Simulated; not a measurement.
# Nb: one candidate structure, part 3 of 4

Aim: relax Nb from this start, alpha-boron type (R-3m, No. 166), and see where it ends.

DFT r2SCAN, scalar-relativistic, plane waves, PAW. Earlier steps stand in the parts before.

## (4) Rough relaxation on the coarse mesh

File input.yaml:

```yaml
crystal:
  lattice:
    - [2.7392063672, 1.5814815334, 9.8966813863]
    - [-2.7392063672, 1.5814815334, 9.8966813863]
    - [0.0, -3.1629630669, 9.8966813863]
  atoms:
    - { symbol: Nb, position: [0.0466778526, 0.5453899048, 0.0466778526] }
    - { symbol: Nb, position: [0.0466778526, 0.0466778526, 0.5453899048] }
    - { symbol: Nb, position: [0.5453899048, 0.0466778526, 0.0466778526] }
    - { symbol: Nb, position: [0.9533221474, 0.4546100952, 0.9533221474] }
    - { symbol: Nb, position: [0.4546100952, 0.9533221474, 0.9533221474] }
    - { symbol: Nb, position: [0.9533221474, 0.9533221474, 0.4546100952] }
    - { symbol: Nb, position: [0.2078855638, 0.7056664936, 0.2078855638] }
    - { symbol: Nb, position: [0.2078855638, 0.2078855638, 0.7056664936] }
    - { symbol: Nb, position: [0.7056664936, 0.2078855638, 0.2078855638] }
    - { symbol: Nb, position: [0.7921144362, 0.2943335064, 0.7921144362] }
    - { symbol: Nb, position: [0.2943335064, 0.7921144362, 0.7921144362] }
    - { symbol: Nb, position: [0.7921144362, 0.7921144362, 0.2943335064] }
basis:
  ecutwfc: 500
kpoints:
  mp_grid: { grid: [6, 6, 6] }
hamiltonian:
  xc: r2scan
scf:
  occupations: { method: gaussian, width: 0.1 }
  lower_state_search: "off"
output:
  forces: true
  stress: true
  eigenvalues: true
relax:
  adjacent_minimum: "off"
  f_tol: 0.04
  max_steps: 70
  cell: { stress_tol: 0.4 }
```

The log of the run:

```text
Warning: RAYON_NUM_THREADS=4 ignored (pool sized by the plan → 4); use --threads N
basis.fft_grid_basis auto: the FFT boxes are laid along the combinations [[1, 0, -1], [0, 1, -1], [0, 0, 1]] of the cell's own vectors, 5.478, 5.478 and 10.390 Å long. The dense box has 40×40×80 points. Along the cell's own vectors, as sized, it would have 80×80×80, 4.00 times as many. Of the 12 symmetry operations that the crystal satisfies within crystal.symmetry.tolerance (time reversal apart; of a slab, those that keep its plane) the dense box along the cell's own vectors carries 12, and the one as laid loses 8 of those. basis.fft_grid_basis: typed keeps the cell's own vectors: state it where this run's energies or levels are differenced outside the engine with another run's, or held beside a run that keeps those vectors.
Engine: dft, x86_64-unknown-linux-gnu
Pseudopotentials: kind: paw
Pseudopotential: Nb, paw, valence charge 13, recommended cutoff 500 eV (meta_gga), Nb.paw
Functional definition: r2SCAN
  parameter k0 = 0.174
  parameter k1 = 0.065
  parameter a1 = 4.9479
  exchange = r2scan_x(k0 = k0, k1 = k1, a1 = a1)
  correlation = r2scan_c
Crystal: 12 atoms, lattice volume = 257.235 Å³
Basis set: ecut = 500 eV, 6505 PW (Γ), FFT grids on a1−a3, a2−a3, a3, exchange–correlation on 160×160×320 points (64 copies of the dense FFT grid, shifted against one another)
Bands: 94, of which v1, the nominal top of the filled ones, is band 78 counted from 1 (77 counted from 0)
Symmetry: 12 space group operations
Space group: R-3m (ITA 166), of the structure as read, at distance tolerance 6.4e-5 Å
k-points: 32 of 216
Non-local potential: Nb, projectors of the file, l = 0: 3, l = 1: 2, l = 2: 2, l = 3: 1
PAW form: soft (Blöchl's): semilocal exchange-correlation on the pseudo side does not see the compensation charge
PAW frozen core: Nb, regenerated for the run's functional (the file was generated under x = pbe(κ = 0.804, μ = 0.2195149727645171), c = pbe(β = 0.06672455060314922))
PAW one-centre angular grid: Nb, 590 points (default); XC on 160 Gauss nodes
Initial density: superposition of atomic densities (neutral atoms: chi_scale 0, normalization atom), corrected by the library's trained network
Initial wavefunctions: pseudopotential atomic-orbital guess
Functional: x = r2scan, c = r2scan; τ floored in thin density (d = 2e-4 eV/Å³)
SCF iter   1: F=-54750.943309 eV  HF=-54751.057352 eV  |F-HF|=1.14e-1  |Δ(HF+E_count)|=         —  Δρ=9.66e-3  dr2=2.85e-1  dr2_τ=1.32e-1  ethr=1.77e-3  ⟨swp⟩=6.6  Hψ=11323  notcnv=0
preconditioner: auto → Kerker (q_TF=auto, 2.510 Å⁻¹)  [metal: Δε(μ)=0.011 eV  Ē_g=3.280 eV  σ=0.100 eV  W_gap=0.06  n_scr=66 (ndim 8)  ℏωp=17.9 eV  f_vac=0.006  D(μ)=12.20/eV (n_scr^D=110)]
SCF iter   2: F=-54751.096475 eV  HF=-54751.103783 eV  |F-HF|=7.31e-3  |Δ(HF+E_count)|=   4.64e-2  Δρ=5.56e-3  dr2=5.75e-2  dr2_τ=5.30e-3  ethr=1.83e-4  ⟨swp⟩=2.3  Hψ=5641  notcnv=0  defer=10
SCF iter   3: F=-54751.111706 eV  HF=-54751.109220 eV  |F-HF|=2.49e-3  |Δ(HF+E_count)|=   5.44e-3  Δρ=2.54e-3  dr2=1.29e-2  dr2_τ=9.90e-4  ethr=3.68e-5  ⟨swp⟩=2.4  Hψ=5068  notcnv=0  defer=10
SCF iter   4: F=-54751.113619 eV  HF=-54751.113717 eV  |F-HF|=9.79e-5  |Δ(HF+E_count)|=   4.50e-3  Δρ=6.11e-4  dr2=1.85e-3  dr2_τ=5.65e-5  ethr=8.25e-6  ⟨swp⟩=2.0  Hψ=3880  notcnv=0  defer=10
SCF iter   5: F=-54751.114450 eV  HF=-54751.114366 eV  |F-HF|=8.45e-5  |Δ(HF+E_count)|=   6.49e-4  Δρ=1.71e-4  dr2=1.39e-4  dr2_τ=2.76e-6  ethr=1.19e-6  ⟨swp⟩=2.0  Hψ=3868  notcnv=0  defer=10
SCF iter   6: F=-54751.114470 eV  HF=-54751.114465 eV  |F-HF|=5.31e-6  |Δ(HF+E_count)|=   9.88e-5  Δρ=6.24e-5  dr2=1.85e-5  dr2_τ=7.44e-7  ethr=8.91e-8  ⟨swp⟩=2.0  Hψ=3895  notcnv=0  defer=10
SCF iter   7: F=-54751.114393 eV  HF=-54751.114394 eV  |F-HF|=1.07e-6  |Δ(HF+E_count)|=   7.04e-5  Δρ=1.81e-5  dr2=2.85e-6  dr2_τ=1.18e-7  ethr=1.19e-8  ⟨swp⟩=2.0  Hψ=3825  notcnv=0  defer=67
SCF iter   8: F=-54751.114395 eV  HF=-54751.114395 eV  |F-HF|=1.62e-8  |Δ(HF+E_count)|=   9.85e-7  Δρ=5.16e-6  dr2=1.64e-7  dr2_τ=2.82e-9  ethr=1.83e-9  ⟨swp⟩=2.0  Hψ=3771  notcnv=0  defer=80
SCF iter   9: F=-54751.114395 eV  HF=-54751.114395 eV  |F-HF|=8.88e-10  |Δ(HF+E_count)|=   1.14e-7  Δρ=1.23e-6  dr2=9.51e-9  dr2_τ=1.15e-10  ethr=6.41e-11  ⟨swp⟩=12.1  Hψ=11325  notcnv=0
SCF 1 converged in 9 iterations: F = -54751.114395 eV  dr2 = 9.51e-9
relax step   1: F+E_penalty+E_count = -54751.11439523 eV  Δ(F+E_penalty+E_count) = +0.000e0 eV  max|allowed force component| = 1.465e-1 eV/Å  Δτ_max = 0.0000 Å  P = +0.287 GPa  Ω = 257.235 Å³  (9 SCF iters, dr2 threshold 1.00e-7 eV, accepted)
[... 15 lines left out ...]
relax step   2: F+E_penalty+E_count = -54751.19368716 eV  Δ(F+E_penalty+E_count) = -7.929e-2 eV  max|allowed force component| = 2.970e-1 eV/Å  Δτ_max = 0.0274 Å  P = +1.153 GPa  Ω = 256.381 Å³  energy of the carried Pulay correction = +3.771e-4 eV  (8 SCF iters, dr2 threshold 1.20e-6 eV, accepted)
[... 12 lines left out ...]
relax step   3: F+E_penalty+E_count = -54751.22479570 eV  Δ(F+E_penalty+E_count) = -3.111e-2 eV  max|allowed force component| = 7.367e-2 eV/Å  Δτ_max = 0.0268 Å  P = -0.860 GPa  Ω = 259.832 Å³  energy of the carried Pulay correction = -1.140e-3 eV  (7 SCF iters, dr2 threshold 1.20e-6 eV, accepted)
[... 11 lines left out ...]
relax step   4: F+E_penalty+E_count = -54751.23200472 eV  Δ(F+E_penalty+E_count) = -7.209e-3 eV  max|allowed force component| = 1.881e-2 eV/Å  Δτ_max = 0.0044 Å  P = +0.064 GPa  Ω = 257.908 Å³  energy of the carried Pulay correction = -2.965e-4 eV  (6 SCF iters, dr2 threshold 1.20e-6 eV, accepted)
[... 11 lines left out ...]
relax step   5: F+E_penalty+E_count = -54751.23240635 eV  Δ(F+E_penalty+E_count) = -4.016e-4 eV  max|allowed force component| = 1.879e-2 eV/Å  Δτ_max = 0.0000 Å  P = +0.065 GPa  Ω = 257.908 Å³  stress off target by 7.38e-2 GPa  SCF on the basis re-selected at this cell (its energy is not comparable with the rows above)  (6 SCF iters)
basis re-selected at this cell: Δ(F+E_penalty+E_count) = -4.016e-4 eV, ΔP = +0.001 GPa vs the last step (what re-selecting the basis moved, of the pressure what is left beyond the Pulay correction that the steps carried, after the strain that the cell walked since its last selection, with what the two solves' SCF thresholds leave and, on support functions, any second-order correction that the steps lacked; it is no measure of the basis error at this ecutwfc). The dense FFT grid was sized anew with the basis: this SCF ran on 45×45×75 points, the steps before it on 40×40×80, so part of this shift can come from that change (see relax.cell in the input reference). This SCF's stress stands 7.38e-2 GPa from its target on what of the cell is left free (relax.cell.stress_tol is 4.00e-1 GPa) and its largest allowed force component is 1.88e-2 eV/Å (relax.f_tol is 4.00e-2 eV/Å): within both
SCF converged after 6 iterations
Free energy (F): -54751.232406 eV
Harris-Foulkes:  -54751.232406 eV  (|F-HF|=1.00e-9)
Internal energy: -54751.175620 eV  (E = F + TS)
E sigma→0 (E₀):  -54751.204013 eV
Entropy (-TS):   -0.056787 eV (-4.732 meV/atom)
Fermi energy:    14.424252 eV
--- Per-component energies (eV) ---
  E_band       = -1489.615603
  E_kinetic    = 4727.726301
  E_local      = -11213.457953  (includes V_loc(G=0)·N_el)
  E_nonlocal   = 1452.119616
  E_hartree    = 3750.446823
  E_xc         = -2026.868414
  E_vxc        = -2829.508037  (∫ρ·V_xc dr)
  E_paw        = -37088.289339  (= ΣΔE_a)
  E_vpaw       = -1307.153042  (= ΣTr[D̂ρ^β])
  E_aug_tail   = 0.000049  (compensation charges beyond the density's cutoff)
  E_vtau       = 179.764359  (kinetic-family band-sum trace: ∫τ·v_τ [+ j·A + Jᵃ·Aᵃ] dr)
  E_ewald      = -14350.543534
  E_core_change = -2.309168  (= ΣΔE_core)
  E_smearing   = -0.056787  (= −TS)
  E_closure    = -0.000000  (closes the sum)
  Σ components = -54751.232406   (vs F -54751.232406, Δ=0.00e0)
--- Forces (eV/Å), atoms counted from 1 ---
  atom   1  Nb     0.00009965    -0.00005753    -0.00378641
  atom   2  Nb    -0.00000000     0.00011506    -0.00378641
  atom   3  Nb    -0.00009965    -0.00005753    -0.00378641
  atom   4  Nb    -0.00009965     0.00005753     0.00378641
  atom   5  Nb     0.00009965     0.00005753     0.00378641
  atom   6  Nb     0.00000000    -0.00011506     0.00378641
  atom   7  Nb    -0.00283124     0.00163462     0.01879187
  atom   8  Nb    -0.00000000    -0.00326923     0.01879187
  atom   9  Nb     0.00283124     0.00163462     0.01879187
  atom  10  Nb     0.00283124    -0.00163462    -0.01879187
  atom  11  Nb    -0.00283124    -0.00163462    -0.01879187
  atom  12  Nb     0.00000000     0.00326923    -0.01879187
  max |Σ_I F_I| component: 5.20e-18 eV/Å
--- Stress (GPa, compression-positive) ---
        0.073800      -0.000000       0.000000
       -0.000000       0.073800       0.000000
        0.000000       0.000000       0.046599
  P = ⅓ Tr σ = 0.0647 GPa (0.647 kbar)
--- Band table (eV; the first three rows and the last of 32) ---
  k-point 0: bands = ["-42.0607", "-41.9481", "-41.8978", "-41.7877", "-41.7877", "-41.7761", "-41.7099", "-41.7099", "-41.6390", "-41.6390", "-41.6076", "-41.6076", "-18.3015", "-18.2990", "-18.1341", "-18.0272", "-18.0008", "-17.8769", "-17.8769", "-17.8094", "-17.8094", "-17.6220", "-17.6220", "-17.5955", "-17.5955", "-17.3346", "-17.3346", "-17.2900", "-17.2816", "-17.1852", "-17.1852", "-16.9622", "-16.8420", "-16.7774", "-16.7774", "-16.7241", "-16.6448", "-16.6448", "-16.5914", "-16.5815", "-16.5815", "-16.5604", "-16.5040", "-16.5040", "-16.4894", "-16.4894", "-16.4669", "-16.4669", "8.7023", "9.8421", "10.0361", "10.5335", "10.6573", "10.7170", "11.2256", "11.6242", "11.6242", "11.6482", "11.6482", "11.7216", "11.7216", "11.8507", "12.0191", "12.0909", "12.4551", "12.4551", "12.8640", "12.8640", "12.8799", "12.8799", "12.9689", "13.5301", "13.5877", "13.6739", "13.6739", "13.8844", "13.8844", "14.6909", "14.6909", "14.8432", "15.9295", "15.9295", "16.6370", "16.6526", "16.6903", "16.7410", "17.1077", "17.1077", "17.3104", "17.3104", "17.3326", "17.3326", "17.4150", "17.6619"]
[... 3 lines left out ...]
--- Relaxed structure (4 steps of the walk, 4 accepted, 1 SCFs on fresh bases) ---
  F+E_penalty+E_count = -54751.23240635 eV   max|allowed force component| = 1.879e-2 eV/Å   (the final SCF, on the basis selected at the relaxed cell)
  cell:  # Å, volume = 257.9078 Å³
    - [2.7838738958007108, 1.6072703431143336, 9.606711004632697]
    - [-2.7838738958007108, 1.6072703431143336, 9.606711004632697]
    - [-1.9156729335534943e-34, -3.214540686277202, 9.606711004624577]
  atoms:
    - { symbol: Nb, position: [0.047831293251793194, 0.5448276882406358, 0.04783129325179314] }
    - { symbol: Nb, position: [0.04783129325179314, 0.04783129325179314, 0.5448276882406357] }
    - { symbol: Nb, position: [0.5448276882406358, 0.047831293251793194, 0.04783129325179314] }
    - { symbol: Nb, position: [0.9521687067482069, 0.45517231175936435, 0.952168706748207] }
    - { symbol: Nb, position: [0.45517231175936435, 0.9521687067482069, 0.952168706748207] }
    - { symbol: Nb, position: [0.952168706748207, 0.952168706748207, 0.45517231175936435] }
    - { symbol: Nb, position: [0.20893255778461323, 0.7038186240253781, 0.20893255778461323] }
    - { symbol: Nb, position: [0.20893255778461325, 0.20893255778461325, 0.7038186240253779] }
    - { symbol: Nb, position: [0.7038186240253781, 0.20893255778461323, 0.20893255778461323] }
    - { symbol: Nb, position: [0.7910674422153867, 0.29618137597462196, 0.7910674422153867] }
    - { symbol: Nb, position: [0.29618137597462196, 0.7910674422153867, 0.7910674422153867] }
    - { symbol: Nb, position: [0.7910674422153868, 0.7910674422153868, 0.29618137597462213] }
```

It took 70 s on 4 threads of an x86-64 CPU, shared host; peak memory 2 GiB.

Step by step:

| step | energy from step 1 (eV/cell) | largest force component (eV/Å) | pressure (GPa) | volume (Å³) |
| --- | --- | --- | --- | --- |
| 1 | 0.0000 | 0.1465 | 0.29 | 257.23 |
| 2 | -0.0793 | 0.2970 | 1.15 | 256.38 |
| 3 | -0.1104 | 0.0737 | -0.86 | 259.83 |
| 4 | -0.1176 | 0.0188 | 0.06 | 257.91 |
| 5 | -0.1180 | 0.0188 | 0.06 | 257.91 |

Step 1 is the start. Step 5 repeats the geometry before it on a plane-wave basis chosen anew for that cell, so its energy need not be comparable with the rows above.

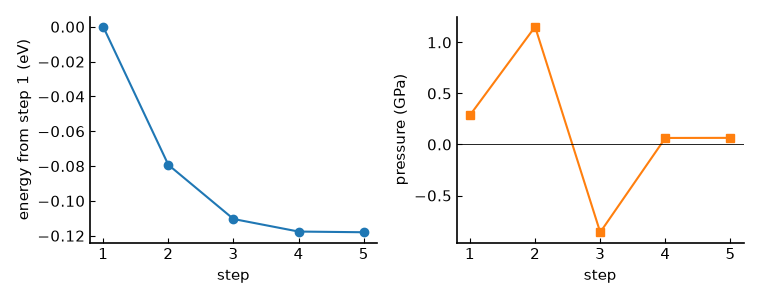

Energy and pressure along the relaxation.

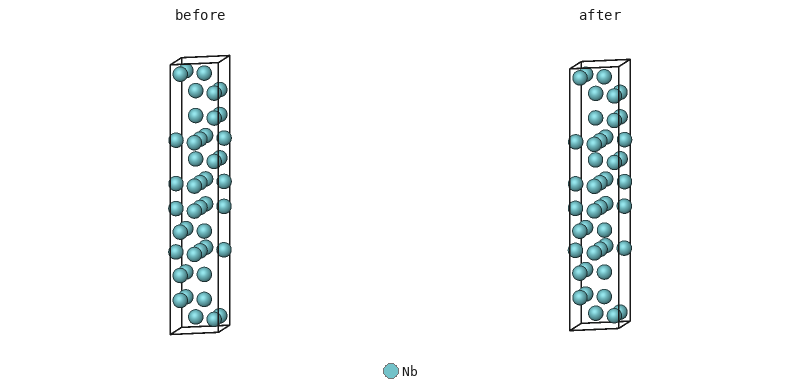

Before and after, at one scale.

Lengths and angles in the start's conventional setting:

|  | before | after | change |
| --- | --- | --- | --- |
| a (Å) | 5.478 | 5.568 | +1.6 % |
| b (Å) | 5.478 | 5.568 | +1.6 % |
| c (Å) | 29.690 | 28.820 | -2.9 % |
| volume (Å³/atom) | 21.44 | 21.49 | +0.3 % |
| shortest distance (Å) | 2.727 | 2.699 | -1.0 % |
| space group (0.01 Å) | R-3m | R-3m | same |

Forces and stress were held to the start's 12 operations: a distortion of lower symmetry was not tested.

(Continued in part 4 of 4.)
